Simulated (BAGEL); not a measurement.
**CH3OSi (SMILES O=C[SiH2]) at UHF/6-31G(d) (density fitting with qzvpp-jkfit, spherical functions)**

Aim: the vertical electron affinity of CH3OSi at UHF/6-31G* (density fitting with qzvpp-jkfit, spherical functions), from 2 runs. 

The calculation is run with BAGEL 1.2.2.

3 further runs of the same task are left out: 1 that didn't finish, 2 set aside as unsound or not needed.

## (1) The structure to begin with

CH3OSi: 6 atoms, total charge 0, spin state doublet. As SMILES, `O=C[SiH2]`. Geometry: relaxed at GFN2-xTB.

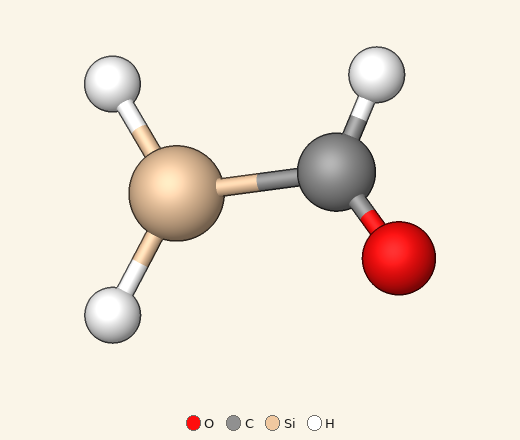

Viewed from a chosen angle; oxygen red, carbon grey, silicon light orange, hydrogen white.

## (2) The energy at UHF/6-31G(d) (density fitting with qzvpp-jkfit, spherical functions)

calc.json reads:

```json
{ "bagel" : [

{
  "title" : "molecule",
  "basis" : "6-31gs.json",
  "df_basis" : "qzvpp-jkfit",
  "angstrom" : "true",
  "geometry" : [
    { "atom" : "O", "xyz" : [      -0.405500,      -1.673820,       0.915670 ] },
    { "atom" : "C", "xyz" : [      -0.242670,      -0.939410,      -0.057320 ] },
    { "atom" : "Si", "xyz" : [       0.219510,       0.844060,       0.059210 ] },
    { "atom" : "H", "xyz" : [      -0.377500,      -1.353030,      -1.078150 ] },
    { "atom" : "H", "xyz" : [       0.382310,       1.607150,      -1.165410 ] },
    { "atom" : "H", "xyz" : [       0.423850,       1.515060,       1.325990 ] }
  ]
},

{ "title" : "uhf", "nopen" : 1 },

{ "title" : "print", "file" : "orbitals.molden", "orbitals" : "true" }

]}
```

The basis set 6-31G* is read from a file made from the Basis Set Exchange's data (not shown).

The run is started by

```
$ BAGEL_NUM_THREADS=1 BAGEL calc.json > calc.out
```

Standard output:

```text
* using 1 threads per process

  ===============================================================
  ===============================================================

  *** Geometry ***

  { "atom" : "O", "xyz" : [     -0.766284,     -3.163061,      1.730366 ] },
  { "atom" : "C", "xyz" : [     -0.458580,     -1.775228,     -0.108319 ] },
  { "atom" : "Si", "xyz" : [      0.414814,      1.595042,      0.111891 ] },
  { "atom" : "H", "xyz" : [     -0.713372,     -2.556856,     -2.037408 ] },
  { "atom" : "H", "xyz" : [      0.722461,      3.037073,     -2.202306 ] },
  { "atom" : "H", "xyz" : [      0.800960,      2.863048,      2.505758 ] },

  Number of auxiliary basis functions:      334

  Since a DF basis is specified, we compute 2- and 3-index integrals:
    o Being stored without compression. Storage requirement is 0.007 GB

  Number of basis functions:       52
  Number of electrons      :       31

    * METHOD: MOLECULE                             0.15

  *** Open-shell HF ***

  === Nuclear Repulsion ===
    89.5907003125

      * DIIS with orbital gradients will be used.

  === UHF iteration (6-31gs.json) ===
      0       -403.03986805          0.05867431           0.04
      1       -403.10149275          0.05979076           0.04
      2       -403.17248884          0.04893494           0.04
      3       -403.30106028          0.00319697           0.04
      4       -403.30596177          0.00198030           0.04
      5       -403.30796507          0.00115414           0.04
      6       -403.30980612          0.00063539           0.04
      7       -403.31070608          0.00045951           0.04
      8       -403.31143934          0.00036464           0.04
      9       -403.31232442          0.00031233           0.04
     10       -403.31312217          0.00019897           0.04
     11       -403.31313322          0.00012317           0.04
     12       -403.31314124          0.00003703           0.04
     13       -403.31314023          0.00001986           0.04
     14       -403.31314244          0.00000368           0.04
     15       -403.31314249          0.00000156           0.04
     16       -403.31314251          0.00000096           0.04
     17       -403.31314252          0.00000068           0.04
     18       -403.31314252          0.00000041           0.04
     19       -403.31314252          0.00000027           0.04
     20       -403.31314252          0.00000009           0.04
     21       -403.31314252          0.00000004           0.04
     22       -403.31314252          0.00000002           0.04
     23       -403.31314252          0.00000001           0.04
     24       -403.31314252          0.00000000           0.04
    * SCF iteration converged.

    * S^2 (UHF) is 0.9176

    * Permanent dipole moment:
           (   -0.177755,    -0.765720,     0.686362) a.u.

    * METHOD: UHF                                  1.21

    * METHOD: PRINT                                0.02

  ===============================================================
```

Wall time 1.5 s (1 thread of Arm Neoverse N1, shared host); peak memory 0.083 GiB.

## (3) The singlet anion

hf.json reads:

```json
{ "bagel": [

{
  "title": "molecule",
  "basis": "6-31gs.json",
  "df_basis": "qzvpp-jkfit",
  "angstrom": true,
  "geometry": [
    { "atom": "O", "xyz": [      -0.405500,      -1.673820,       0.915670 ] },
    { "atom": "C", "xyz": [      -0.242670,      -0.939410,      -0.057320 ] },
    { "atom": "Si", "xyz": [       0.219510,       0.844060,       0.059210 ] },
    { "atom": "H", "xyz": [      -0.377500,      -1.353030,      -1.078150 ] },
    { "atom": "H", "xyz": [       0.382310,       1.607150,      -1.165410 ] },
    { "atom": "H", "xyz": [       0.423850,       1.515060,       1.325990 ] }
  ]
},

{
  "title": "hf",
  "charge": -1
},

{
  "title": "print",
  "file": "orbitals.molden",
  "orbitals": true
}

]}
```

The basis set 6-31G* is read from a file made from the Basis Set Exchange's data (not shown).

The run is started by

```
$ BAGEL_NUM_THREADS=1 BAGEL hf.json > hf.out
```

Standard output:

```text
* using 1 threads per process

  ===============================================================
  ===============================================================

  *** Geometry ***

  { "atom" : "O", "xyz" : [     -0.766284,     -3.163061,      1.730366 ] },
  { "atom" : "C", "xyz" : [     -0.458580,     -1.775228,     -0.108319 ] },
  { "atom" : "Si", "xyz" : [      0.414814,      1.595042,      0.111891 ] },
  { "atom" : "H", "xyz" : [     -0.713372,     -2.556856,     -2.037408 ] },
  { "atom" : "H", "xyz" : [      0.722461,      3.037073,     -2.202306 ] },
  { "atom" : "H", "xyz" : [      0.800960,      2.863048,      2.505758 ] },

  Number of auxiliary basis functions:      334

  Since a DF basis is specified, we compute 2- and 3-index integrals:
    o Being stored without compression. Storage requirement is 0.007 GB

  Number of basis functions:       52
  Number of electrons      :       31

    * METHOD: MOLECULE                             0.15

  *** RHF ***

  === Nuclear Repulsion ===
    89.5907003125

      * DIIS with orbital gradients will be used.

  === RHF iteration (6-31gs.json) ===
      0       -402.94089134          0.03387730           0.02
      1       -402.98451853          0.03587240           0.02
      2       -403.28971763          0.00459363           0.02
      3       -403.29803368          0.00235136           0.02
      4       -403.30057476          0.00086813           0.02
      5       -403.30149138          0.00033911           0.02
      6       -403.30159831          0.00008520           0.02
      7       -403.30160363          0.00002674           0.02
      8       -403.30160404          0.00001072           0.02
      9       -403.30160411          0.00000327           0.02
     10       -403.30160411          0.00000163           0.02
     11       -403.30160411          0.00000043           0.02
     12       -403.30160411          0.00000022           0.02
     13       -403.30160411          0.00000010           0.02
     14       -403.30160411          0.00000003           0.02
     15       -403.30160411          0.00000001           0.02
    * SCF iteration converged.

    * Permanent dipole moment:
           (    0.045879,     0.109289,     0.580873) a.u.

    * METHOD: HF                                   0.47

    * METHOD: PRINT                                0.02

  ===============================================================
```

Wall time 0.78 s (1 thread of Arm Neoverse N1, shared host); peak memory 0.083 GiB.

## (4) Outcome

Level: UHF/6-31G* (density fitting with qzvpp-jkfit, spherical functions).

```
                                                            quantity          value
                                        doublet CH3OSi: total energy  -403.31314 Eh
                                       doublet CH3OSi: dipole moment         2.65 D
                                                doublet CH3OSi: ⟨S²⟩          0.918
                                         singlet anion: total energy  -403.30160 Eh
                                          singlet anion: HOMO energy       -0.53 eV
                                          singlet anion: LUMO energy        9.60 eV
singlet anion: HOMO–LUMO gap (to an unbound level, set by the basis)       10.13 eV
                   vertical electron affinity (to the singlet anion)      -0.314 eV
```

What this shows: The anion lies 0.31 eV (7.2 kcal/mol) above the neutral: the electron isn't bound at this level, and such a value depends on the basis. Without diffuse functions anions come out too high. Hartree–Fock misses the correlation that binds many anions. ⟨S²⟩ (doublet CH3OSi) is 0.92 where a pure doublet has 0.75: the reference is spin-contaminated.
